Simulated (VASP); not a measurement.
## Converging a slab model of Li(100)

Wanted: the error that each setting leaves in the work function or ionisation potential of Li(100).

Method: PBEsol; plane waves and PAW (Li), in the first sound run; inputs show where later runs differ, in VASP 6.6.1.

## (1) Starting point

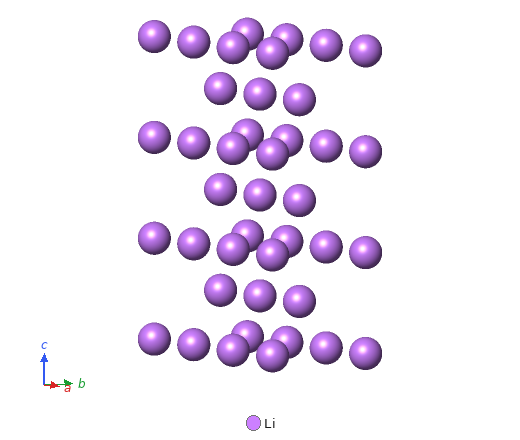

Start, viewed from the side, with the c axis up; lithium purple. 3×1×1 cells are drawn. Some periodic images of atoms are drawn too.

The cell holds 7 atoms: 7 Li. Its edges and angles: a = 3.490 Å, b = 3.490 Å, c = 28.470 Å, α = 90.0°, β = 90.0°, γ = 90.0°. Vacuum lies along c.

Structure file:

```
Li
1.0
     3.49000    0.00000    0.00000
     0.00000    3.49000    0.00000
     0.00000    0.00000   28.47000
Li
7
Direct
  0.00000 0.00000 0.31612
  0.50000 0.50000 0.37741
  0.00000 0.00000 0.43871
  0.50000 0.50000 0.50000
  0.00000 0.00000 0.56129
  0.50000 0.50000 0.62259
  0.00000 0.00000 0.68388
```

## (2) The base run

The base run sets the number that all others are held against.

INCAR

```
SYSTEM = Li
PREC = Normal
ENCUT = 350
EDIFF = 1E-06
NELM = 120
ISMEAR = 1
SIGMA = 0.1
LREAL = .FALSE.
ALGO = Normal
GGA = PS
NBANDS = 10
LORBIT = 11
LWAVE = .FALSE.
LCHARG = .FALSE.
KPAR = 4
IDIPOL = 3
LDIPOL = .TRUE.
DIPOL = 0.5 0.5 0.5
LVHAR = .TRUE.
LVACPOTAV = .TRUE.
NEDOS = 1500
```

POSCAR

```
Li
1.0
    3.4900000000      0.0000000000      0.0000000000
    0.0000000000      3.4900000000      0.0000000000
    0.0000000000      0.0000000000     28.4700000000
Li
7
Direct
    0.0000000000      0.0000000000      0.3161222339
    0.5000000000      0.5000000000      0.3774148226
    0.0000000000      0.0000000000      0.4387074113
    0.5000000000      0.5000000000      0.5000000000
    0.0000000000      0.0000000000      0.5612925887
    0.5000000000      0.5000000000      0.6225851774
    0.0000000000      0.0000000000      0.6838777661
```

KPOINTS

```
Automatic mesh
0
Gamma
7 7 1
0 0 0
```

The projector-augmented-wave data sets are Li (PBE family, release 64).

The run is started by

```console
> mpirun -np 4 vasp_std
```

What it wrote:

```text
[banner, memory and clock lines left out]
running    4 mpi-ranks, on    1 nodes
 distrk:  each k-point on    1 cores,    4 groups
 distr:  one band on    1 cores,    1 groups

 POSCAR found type information on POSCAR Li
 POSCAR found :  1 types and       7 ions
|                                                                             |
|               ----> ADVICE to this user running VASP <----                  |
|                                                                             |
|     You enforced a specific xc type in the INCAR file but a different       |
|     [... a line on the potential file left out ...]
|     I HOPE YOU KNOW WHAT YOU ARE DOING!                                     |
|                                                                             |

 LDA part: xc-table for (Slater+PW92), standard interpolation
 POSCAR, INCAR and KPOINTS ok, starting setup
 FFT: planning ... GRIDC
 FFT: planning ... GRID_SOFT
 FFT: planning ... GRID
 WAVECAR not read
 entering main loop
       N       E                     dE             d eps       ncg     rms          rms(c)
DAV:   1    -0.557000783445E+01   -0.55700E+01   -0.13390E+03   200   0.274E+02
DAV:   2    -0.138446166611E+02   -0.82746E+01   -0.81161E+01   324   0.371E+01
DAV:   3    -0.141971739681E+02   -0.35256E+00   -0.32736E+00   244   0.753E+00
DAV:   4    -0.142099761579E+02   -0.12802E-01   -0.12799E-01   322   0.178E+00
DAV:   5    -0.142103086572E+02   -0.33250E-03   -0.33250E-03   294   0.229E-01    0.164E+00
DAV:   6    -0.132837379709E+02    0.92657E+00   -0.10927E+01   244   0.478E+00    0.136E+00
DAV:   7    -0.130474691915E+02    0.23627E+00   -0.20471E+00   248   0.251E+00    0.523E-01
DAV:   8    -0.129678385829E+02    0.79631E-01   -0.10291E+00   218   0.165E+00    0.450E-01
DAV:   9    -0.129802828416E+02   -0.12444E-01   -0.92298E-01   252   0.151E+00    0.278E-01
DAV:  10    -0.129447452819E+02    0.35538E-01   -0.13385E-01   264   0.607E-01    0.769E-02
DAV:  11    -0.129425384993E+02    0.22068E-02   -0.23785E-02   300   0.334E-01    0.570E-02
DAV:  12    -0.129446741018E+02   -0.21356E-02   -0.38692E-03   228   0.204E-01    0.246E-02
DAV:  13    -0.129452905576E+02   -0.61646E-03   -0.95051E-04   244   0.715E-02    0.206E-02
DAV:  14    -0.129461727170E+02   -0.88216E-03   -0.81120E-04   214   0.663E-02    0.671E-03
DAV:  15    -0.129463686957E+02   -0.19598E-03   -0.18445E-04   256   0.339E-02    0.699E-03
DAV:  16    -0.129464478878E+02   -0.79192E-04   -0.11315E-04   234   0.244E-02    0.146E-03
DAV:  17    -0.129464681415E+02   -0.20254E-04   -0.64617E-06   250   0.102E-02    0.887E-04
DAV:  18    -0.129464737388E+02   -0.55974E-05   -0.22526E-06   216   0.362E-03    0.538E-04
DAV:  19    -0.129464894929E+02   -0.15754E-04   -0.12444E-06   214   0.243E-03    0.561E-04
DAV:  20    -0.129464965177E+02   -0.70248E-05   -0.93141E-07   206   0.172E-03    0.183E-04
DAV:  21    -0.129464983356E+02   -0.18179E-05   -0.12169E-07   190   0.713E-04    0.949E-05
DAV:  22    -0.129464986486E+02   -0.31296E-06   -0.30952E-08   190   0.309E-04
|                                                                             |
|           W    W    AA    RRRRR   N    N  II  N    N   GGGG   !!!           |
|           W    W   A  A   R    R  NN   N  II  NN   N  G    G  !!!           |
|           W    W  A    A  R    R  N N  N  II  N N  N  G       !!!           |
|           W WW W  AAAAAA  RRRRR   N  N N  II  N  N N  G  GGG   !            |
|           WW  WW  A    A  R   R   N   NN  II  N   NN  G    G                |
|           W    W  A    A  R    R  N    N  II  N    N   GGGG   !!!           |
|                                                                             |
|     Did not find any points to average over, which means that no vacuum     |
|     field-free region was found. Please increase the size of  your cell     |
|     in the dimension of the dipole correction to obtain accurate            |
|     workfunction values.                                                    |
|                                                                             |

   1 F= -.12946499E+02 E0= -.12948187E+02  d E =0.506516E-02
```

Elapsed: 4.2 s, on 4 MPI ranks of Intel Xeon 6975P-C (Granite Rapids), shared host; peak memory 0.69 GiB; 14 s of CPU time.

Lines that name or quote the potential files are left out of all logs, and their timing lines are given in words.

Parts of OUTCAR (step 2):

```text
ion  position               nearest neighbor table
   1  0.000  0.000  0.316-   2 3.02   2 3.02   2 3.02   2 3.02
   2  0.500  0.500  0.377-   1 3.02   3 3.02   1 3.02   3 3.02   1 3.02   3 3.02   1 3.02   3 3.02

  LATTYP: Found a simple tetragonal cell.
 ALAT       =     3.4900000000
 C/A-ratio  =     8.1575931232

 Subroutine GETGRP returns: Found 16 space group operations
 (whereof 16 operations were pure point group operations)

The static configuration has the point symmetry D_4h.

 Found     10 irreducible k-points:

   k-points           NKPTS =     10   k-points in BZ     NKDIM =     10   number of bands    NBANDS=     10

   dimension x,y,z NGX =    16 NGY =   16 NGZ =  140
   dimension x,y,z NGXF=    32 NGYF=   32 NGZF=  280

   ENCUT  =  350.0 eV  25.72 Ry    5.07 a.u.   5.32  5.32 43.43*2*pi/ulx,y,z

   NELECT =       7.0000    total number of electrons

 k-points in reciprocal lattice and weights: Automatic mesh
   0.00000000  0.00000000  0.00000000       0.020
   0.14285714  0.00000000  0.00000000       0.082
   0.28571429  0.00000000  0.00000000       0.082
   0.42857143  0.00000000  0.00000000       0.082
   0.14285714  0.14285714  0.00000000       0.082
   0.28571429  0.14285714  0.00000000       0.163
   0.42857143  0.14285714  0.00000000       0.163
   0.28571429  0.28571429  0.00000000       0.082
   0.42857143  0.28571429  0.00000000       0.163
   0.42857143  0.42857143  0.00000000       0.082

 dipolmoment           0.000000      0.000000     -0.000000 electrons x Angstroem

 average (electrostatic) potential at core
       1 -33.0115       2 -32.2281       3 -32.1727       4 -32.1410       5 -32.1727
       6 -32.2281       7 -33.0115

 E-fermi :  -1.4876

 k-point     1 :       0.0000    0.0000    0.0000
  band No.  band energies     occupation
      1      -4.8869      2.00000
      2      -4.5046      2.00000
      3      -3.7833      2.00000
      4      -2.8356      2.00000
      5      -1.8109      2.00005
      6      -0.7914     -0.00000
      7       0.3397     -0.00000
      8       1.3812      0.00000
      9       1.4816      0.00000
     10       2.4208      0.00000

 k-point     2 :       0.1429    0.0000    0.0000
  band No.  band energies     occupation
      1      -4.6960      2.00000
      2      -4.3139      2.00000
      3      -3.5932      2.00000
      4      -2.6457      2.00000
      5      -1.6197      2.06843
      6      -0.6019     -0.00000
      7       0.5147      0.00000
      8       1.5343      0.00000
      9       1.6944      0.00000
     10       2.2106      0.00000

 k-point     3 :       0.2857    0.0000    0.0000
  band No.  band energies     occupation
      1      -4.1208      2.00000
      2      -3.7419      2.00000
      3      -3.0296      2.00000
      4      -2.1024      2.00000
      5      -1.1324     -0.00001
      6      -0.3304     -0.00000
      7      -0.0625     -0.00000
      8       0.8271      0.00000
      9       0.9658      0.00000
    ...

  Total       -0.9083274     -0.9083274     -0.5623324      0.0000000      0.0000000     -0.0000000
  in kB       -4.1967654     -4.1967654     -2.5981569      0.0000000      0.0000000     -0.0000000
  external PRESSURE =      -3.6638959 kB  Pullay stress =       0.0000000 kB

  energy-cutoff  :      350.00
  volume of cell :      346.77
      direct lattice vectors                 reciprocal lattice vectors
     3.490000000  0.000000000  0.000000000     0.286532951  0.000000000  0.000000000
     0.000000000  3.490000000  0.000000000     0.000000000  0.286532951  0.000000000
     0.000000000  0.000000000 28.470000000     0.000000000  0.000000000  0.035124693

 POSITION                                       TOTAL-FORCE (eV/Angst)
 -----------------------------------------------------------------------------------
      0.00000      0.00000      9.00000        -0.000000      0.000000     -0.024463
      1.74500      1.74500     10.74500         0.000000     -0.000000      0.114028
      0.00000      0.00000     12.49000         0.000000     -0.000000      0.005971
      1.74500      1.74500     14.23500         0.000000      0.000000      0.000000
      0.00000      0.00000     15.98000        -0.000000     -0.000000     -0.005971
      1.74500      1.74500     17.72500        -0.000000     -0.000000     -0.114028
      0.00000      0.00000     19.47000         0.000000      0.000000      0.024463
 -----------------------------------------------------------------------------------
    total drift:                                0.000000      0.000000     -0.000000

  FREE ENERGIE OF THE ION-ELECTRON SYSTEM (eV)
  ---------------------------------------------------
  free  energy   TOTEN  =       -12.9464986486 eV

  energy  without entropy=      -12.9515638037  energy(sigma->0) =      -12.94818703

 vacuum level on the upper side and lower side of the slab         1.548         1.548

 total charge
# of ion       s       p       d       tot
------------------------------------------
    1        0.104   0.060   0.000   0.164
    2        0.111   0.096   0.000   0.207
    3        0.112   0.093   0.000   0.204
    4        0.111   0.094   0.000   0.205
    5        0.112   0.093   0.000   0.204
    6        0.111   0.096   0.000   0.207
    7        0.104   0.060   0.000   0.164
--------------------------------------------------
tot          0.764   0.592   0.000   1.356

[... 3 further parts left out ...]
```

This run has no spin polarisation. Its electron count is odd, so without a moment it is a metal by construction. The PAW data sets were made with PBE, which is usual practice but a small mismatch for other functionals.

Numbers from this step:

* electronic cycles: 22
* electrons: 7
* free energy (TOTEN): -12.95 eV
* energy at zero smearing: -12.95 eV
* Fermi energy: -1.488 eV
* metallic: yes
* dipole moment: 0, 0, 0 e·Å
* vacuum levels: 1.548, 1.548 eV
* work functions of the upper and lower face: 3.036, 3.036 eV
* highest filled level below the vacuum: 3.036 eV

The planar average of the electrostatic potential oscillates, so the rows of the table below give means over windows of 1.73 Å about each position, cut where the curve ends. Its maxima inside the range that stand out by 2 % of the span (Å: eV): 10.0: 0.492, 11.7: 0.611, 13.4: 0.667, 15.0: 0.667, 16.8: 0.611, 18.5: 0.492. Its minima: 8.9: -1.78, 10.8: -1.33, 12.5: -1.31, 14.2: -1.28, 16.0: -1.31, 17.7: -1.33, 19.5: -1.78.

Zero at the Fermi level. The planar average of the electrostatic potential by height; means over each step:

```csv
height (Å),planar average of the electrostatic potential (eV)
0.86,3.04
2.59,3.04
4.32,3.03
6.05,2.96
7.78,1.59
9.51,-0.593
11.24,-0.324
12.97,-0.282
14.70,-0.266
16.43,-0.312
18.16,-0.407
19.89,-0.198
21.62,2.73
23.35,3.02
25.08,3.04
26.81,3.04
```

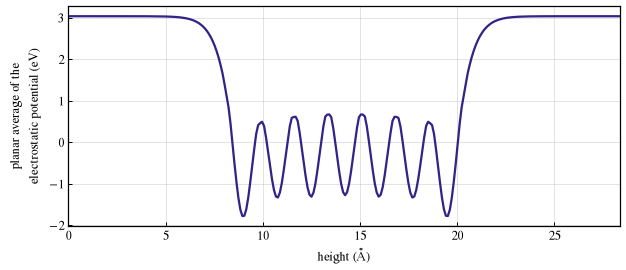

Planar average of the electrostatic potential against height.

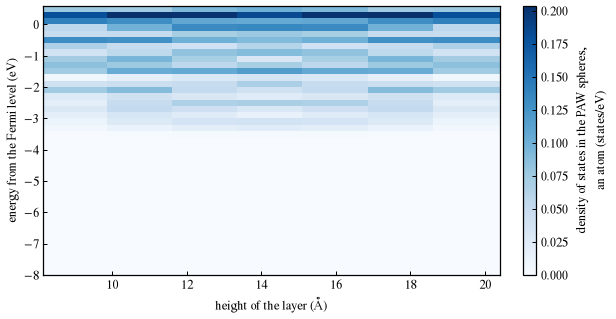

Density of states in the PAW spheres, an atom over height of the layer and energy from the Fermi level.

Force by atom:

```csv
atom,x (eV/Å),y (eV/Å),z (eV/Å),size
Li1,0.000,0.000,-0.024,0.024
Li2,0.000,0.000,0.114,0.114
Li3,0.000,0.000,0.006,0.006
Li4,0.000,0.000,0.000,0.000
Li5,0.000,0.000,-0.006,0.006
Li6,0.000,0.000,-0.114,0.114
Li7,0.000,0.000,0.024,0.024
```

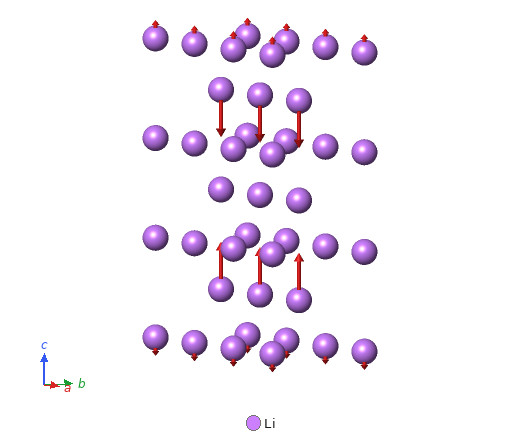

Force as arrows, the longest 0.114 eV/Å. 3×1×1 cells are drawn. Some periodic images of atoms are drawn too.

The highest filled level lies 3.04 eV below the vacuum at the upper face.

The map of layer states is cut here 0.5 eV above the Fermi level, so it leaves out the states above that.

## (3) Another mesh, mesh points along a 2, k-mesh 2×2×1

The mesh decides how well the Fermi level or the band edge is found.

INCAR: that of step 2 with these lines changed.

```diff
@@ -14,3 +14,3 @@
 LCHARG = .FALSE.
-KPAR = 4
+NCORE = 4
 IDIPOL = 3
@@ -20,2 +20 @@
 LVACPOTAV = .TRUE.
-NEDOS = 1500
```

POSCAR is that of step 2.

KPOINTS

```
Automatic mesh
0
Gamma
2 2 1
0 0 0
```

The run is started by

```console
> mpirun -np 4 vasp_std
```

What it wrote:

```text
[banner, memory and clock lines left out]
running    4 mpi-ranks, on    1 nodes
 distrk:  each k-point on    4 cores,    1 groups
 distr:  one band on    4 cores,    1 groups

 POSCAR found type information on POSCAR Li
 POSCAR found :  1 types and       7 ions
 [... a notice as in an earlier step ...]

 LDA part: xc-table for (Slater+PW92), standard interpolation
 POSCAR, INCAR and KPOINTS ok, starting setup
 FFT: planning ... GRIDC
 FFT: planning ... GRID_SOFT
 FFT: planning ... GRID
 WAVECAR not read
 entering main loop
       N       E                     dE             d eps       ncg     rms          rms(c)
DAV:   1    -0.262754829423E+01   -0.26275E+01   -0.14786E+03    60   0.273E+02
DAV:   2    -0.136180259018E+02   -0.10990E+02   -0.94672E+01    78   0.426E+01
DAV:   3    -0.139481990778E+02   -0.33017E+00   -0.32976E+00    86   0.828E+00
DAV:   4    -0.139617021621E+02   -0.13503E-01   -0.13503E-01   100   0.196E+00
DAV:   5    -0.139618258057E+02   -0.12364E-03   -0.12364E-03    92   0.186E-01    0.197E+00
DAV:   6    -0.129584384796E+02    0.10034E+01   -0.15993E+01    92   0.505E+00    0.215E+00
DAV:   7    -0.124900991553E+02    0.46834E+00   -0.74637E+00    80   0.361E+00    0.102E+00
DAV:   8    -0.123559519322E+02    0.13415E+00   -0.39035E+00    66   0.210E+00    0.112E+00
DAV:   9    -0.122435688757E+02    0.11238E+00   -0.22264E+00    76   0.184E+00    0.390E-01
DAV:  10    -0.122242255654E+02    0.19343E-01   -0.15174E-01    86   0.685E-01    0.143E-01
DAV:  11    -0.122443119183E+02   -0.20086E-01   -0.10601E-01    78   0.551E-01    0.319E-01
DAV:  12    -0.122269451563E+02    0.17367E-01   -0.45761E-02    72   0.346E-01    0.834E-02
DAV:  13    -0.122272644909E+02   -0.31933E-03   -0.21523E-03    88   0.145E-01    0.675E-02
DAV:  14    -0.122275877976E+02   -0.32331E-03   -0.32681E-03    82   0.102E-01    0.205E-02
DAV:  15    -0.122275862297E+02    0.15679E-05   -0.58825E-04    76   0.594E-02    0.224E-02
DAV:  16    -0.122277842342E+02   -0.19800E-03   -0.26707E-04    80   0.423E-02    0.729E-03
DAV:  17    -0.122277927051E+02   -0.84709E-05   -0.60423E-05    72   0.167E-02    0.540E-03
DAV:  18    -0.122277979520E+02   -0.52470E-05   -0.76409E-06    80   0.941E-03    0.242E-03
DAV:  19    -0.122277963916E+02    0.15604E-05   -0.67197E-06    80   0.568E-03    0.132E-03
DAV:  20    -0.122278010404E+02   -0.46487E-05   -0.39619E-06    90   0.416E-03    0.161E-03
DAV:  21    -0.122278057721E+02   -0.47317E-05   -0.69252E-07    72   0.228E-03    0.844E-04
DAV:  22    -0.122278082124E+02   -0.24404E-05   -0.51422E-07    72   0.142E-03    0.428E-04
DAV:  23    -0.122278091698E+02   -0.95742E-06   -0.13230E-07    72   0.810E-04
 [... a notice as in an earlier step ...]

   1 F= -.12227809E+02 E0= -.12223234E+02  d E =-.137249E-01
```

The job ended after 1.8 s (4 MPI ranks; peak memory 0.45 GiB; 5.2 s of CPU time).

OUTCAR, selected parts (step 3):

```text
The static configuration has the point symmetry D_4h.

 Found      3 irreducible k-points:

   k-points           NKPTS =      3   k-points in BZ     NKDIM =      3   number of bands    NBANDS=     10

   NELECT =       7.0000    total number of electrons

 E-fermi :  -1.8035

 k-point     1 :       0.0000    0.0000    0.0000
  band No.  band energies     occupation
      1      -5.0044      2.00000
      2      -4.5825      2.00000
      3      -3.9667      2.00000
      4      -2.9888      2.00000
      5      -1.9360      2.06823
      6      -0.9323     -0.00000
      7       0.2346      0.00000
      8       1.3522      0.00000
      9       1.5421      0.00000
     10       2.3896      0.00000

 k-point     2 :       0.5000    0.0000    0.0000
  band No.  band energies     occupation
      1      -2.6552      2.00000
      2      -2.6246      2.00000
      3      -2.2686      2.00000
      4      -2.2399      2.00000
      5      -1.7907      0.78518
      6      -1.7457      0.18071
      7      -1.3786     -0.00000
      8       0.5426      0.00000
      9       0.6948      0.00000
     10       1.9016      0.00000

  Total       -0.3207534     -0.3207534     -0.8931074      0.0000000      0.0000000      0.0000000
  in kB       -1.4819841     -1.4819841     -4.1264438      0.0000000      0.0000000      0.0000000
  external PRESSURE =      -2.3634707 kB  Pullay stress =       0.0000000 kB

 POSITION                                       TOTAL-FORCE (eV/Angst)
 -----------------------------------------------------------------------------------
      0.00000      0.00000      9.00000        -0.000000     -0.000000      0.061089
      1.74500      1.74500     10.74500        -0.000000      0.000000      0.106500
      0.00000      0.00000     12.49000        -0.000000     -0.000000     -0.141394
      1.74500      1.74500     14.23500        -0.000000     -0.000000      0.000000
      0.00000      0.00000     15.98000        -0.000000     -0.000000      0.141394
      1.74500      1.74500     17.72500        -0.000000     -0.000000     -0.106500
      0.00000      0.00000     19.47000         0.000000      0.000000     -0.061089
 -----------------------------------------------------------------------------------
    total drift:                               -0.000000     -0.000000     -0.000000

  FREE ENERGIE OF THE ION-ELECTRON SYSTEM (eV)
  ---------------------------------------------------
  free  energy   TOTEN  =       -12.2278091698 eV

  energy  without entropy=      -12.2140842405  energy(sigma->0) =      -12.22323419

 vacuum level on the upper side and lower side of the slab         1.695         1.695

 total charge
# of ion       s       p       d       tot
------------------------------------------
    1        0.097   0.064   0.000   0.161
    2        0.114   0.096   0.000   0.210
    3        0.109   0.097   0.000   0.206
    4        0.106   0.096   0.000   0.202
    5        0.109   0.097   0.000   0.206
    6        0.114   0.096   0.000   0.210
    7        0.097   0.064   0.000   0.161
--------------------------------------------------
tot          0.744   0.611   0.000   1.355

[... 7 parts as in an earlier step ...]

[... 3 further parts left out ...]
```

This step gave:

```
electronic cycles                          : 23
free energy (TOTEN)                        : -12.23 eV
energy at zero smearing                    : -12.22 eV
Fermi energy                               : -1.804 eV
vacuum levels                              : 1.695, 1.695 eV
work functions of the upper and lower face : 3.498, 3.498 eV
highest filled level below the vacuum      : 3.498 eV
```

Force by atom:

```csv
atom,x (eV/Å),y (eV/Å),z (eV/Å),size
Li1,0.000,0.000,0.061,0.061
Li2,0.000,0.000,0.106,0.106
Li3,0.000,0.000,-0.141,0.141
Li4,0.000,0.000,0.000,0.000
Li5,0.000,0.000,0.141,0.141
Li6,0.000,0.000,-0.106,0.106
Li7,0.000,0.000,-0.061,0.061
```

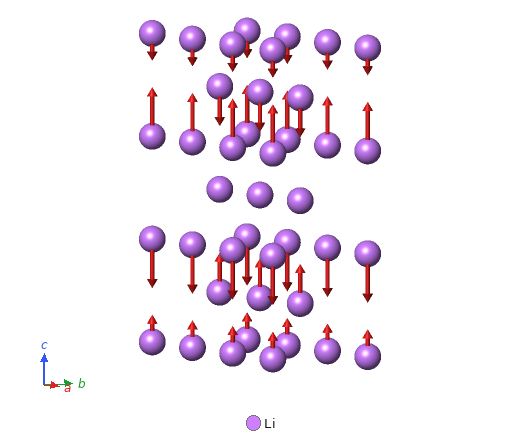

Force as arrows, the longest 0.141 eV/Å. 3×1×1 cells are drawn. Some periodic images of atoms are drawn too.

Against the base run its depth below the vacuum changes by +0.46 eV and the energy by +103.6 meV an atom.

(Part 1 of 5 ends here.)

[Lines on the potential files, build, host, timing and source positions are cut from VASP's logs without a mark.]

[Logs are printed without paths, hosts, clocks, repeated set-up lines and the standing remarks that a program may print on its own settings, such as how far it seeks lower states.]

[Hosts, paths, dates, database ids (printed as entryN), source tags and the programs' standing remarks are cut or masked in the printed files.]

[Runs that stopped without an error message from VASP are left out.]

[In band tables of VASP the shares of atoms and orbitals are scaled to a sum of 1 inside the atoms' spheres.]
